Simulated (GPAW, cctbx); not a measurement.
# Structure factors of Cu₃Pt by PBE, LDA and revPBE

Cu₃Pt in the cubic space group Pm3̄m, a = 3.736 Å. The same cell was run with PBE, LDA and revPBE in GPAW, and the bars show how far three structure factors of the conventional cell lie from those by PBE. The geometry is the one relaxed with PBE. Core electrons are frozen as in free atoms.

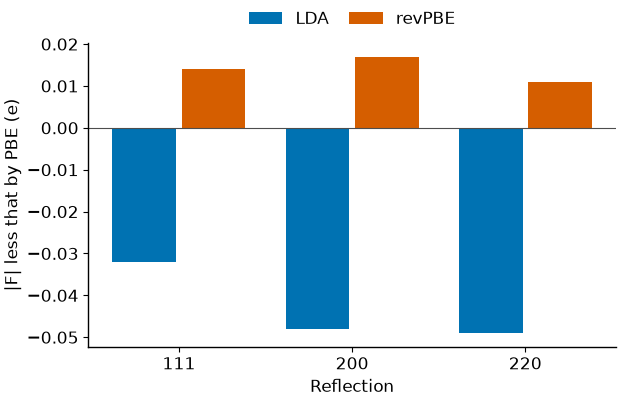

```
functional  F(111) (e)  F(200) (e)  F(220) (e)
       PBE     129.648     123.019     104.505
       LDA     129.616     122.971     104.456
    revPBE     129.662     123.036     104.516
```

The largest difference is −0.049 e, by LDA on 220. For comparison, bonding itself changes |F| of 220 by −0.086 e with PBE, so the functional matters on that scale. The run says nothing on whether this crystal structure is the stable one.

Unless a measurement is named, the values are calculated.

What the underlying runs cost (Cu3Pt), on shared hosts:

| program | run | level | atoms | k-mesh | cutoff | hardware | runs | wall time |
| --- | --- | --- | --- | --- | --- | --- | --- | --- |
| GPAW | SCF and density | PBE | 4 | 6×6×6 | 450 eV | 4 MPI ranks of Arm Neoverse N1 | 1 | 18 s |
| cctbx | structure factors | – | – | – | – | 1 thread of Arm Neoverse N1 | 3 | 0.44 to 0.51 s each |
| GPAW | SCF and density | LDA | 4 | 6×6×6 | 450 eV | 4 MPI ranks of Arm Neoverse N1 | 1 | 16 s |
| GPAW | SCF and density | revPBE | 4 | 6×6×6 | 450 eV | 4 MPI ranks of Arm Neoverse N1 | 1 | 16 s |

Each time is that of one step. Some steps read the files of earlier runs, which need not all be listed here.
